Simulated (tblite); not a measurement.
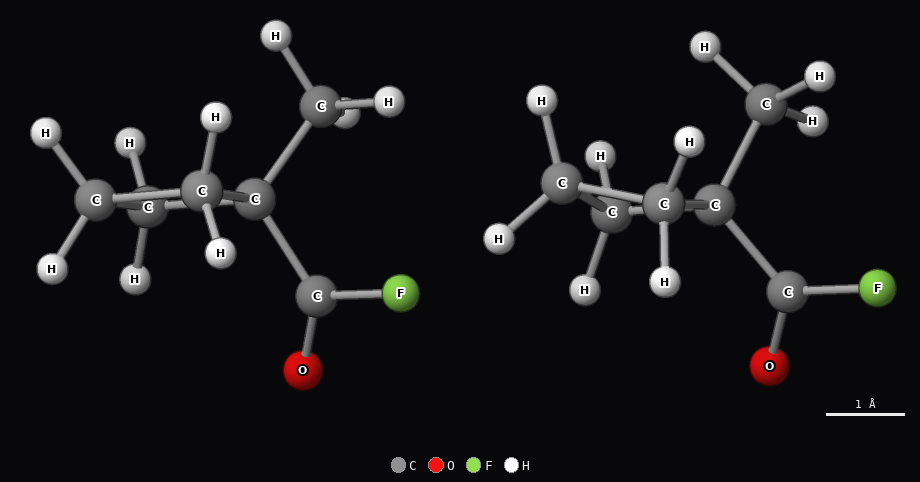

Two geometries of C$_{6}$H$_{9}$FO, drawn at one scale. One is the start of a relaxation, the other its converged end. The picture is a ball-and-stick view, seen at a tilt.

Level of theory: tblite 0.8.0, GFN2-xTB geometry optimisation, gas phase. 

Which geometry has the lower energy?

The left one is the relaxed one. The energy falls by 70.1 kJ/mol in 90 geometry steps. The atom that moves furthest after the best rigid fit is an H atom (0.63 Å). Largest moves by element: H 0.63 Å, F 0.24 Å, C 0.23 Å, O 0.14 Å. Among the contacts that change: C–O 1.254 → 1.180 Å, C–C 1.483 → 1.541 Å, C–H 1.133 → 1.089 Å, C–C 1.510 → 1.551 Å. Bond angles that change, for instance: C–C–O 121.9° → 130.5°, H–C–H 116.1° → 108.8°, C–C–F 117.6° → 110.8°. Among other motions, torsion angles change about C–C by about 20°, C–C by about 20°.
